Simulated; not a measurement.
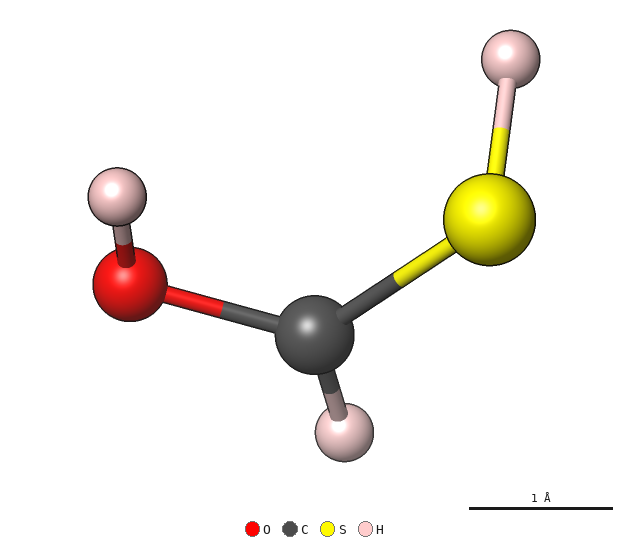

Simulated data, not a measurement (program: the program).

Ball-and-stick drawing of a structure. Every bond is drawn as one stick, whatever its order.

State: neutral, doublet.

**Which formula does it have?**

CH3OS, 6 atoms: 1 carbon, 3 hydrogen, 1 oxygen and 1 sulfur.

**Which point group does it belong to?**

C1.

**Count the bonded pairs by element.**

1 C–O, 1 C–S, 1 O–H, 1 S–H, 1 C–H. Sticks follow a distance rule.

Cost: the PBE0-D4/def2-TZVP run behind this (6 atoms in its input) took 14 s of wall time on 2 threads of Arm Neoverse V2. The host was shared with other jobs. The program was a development build.
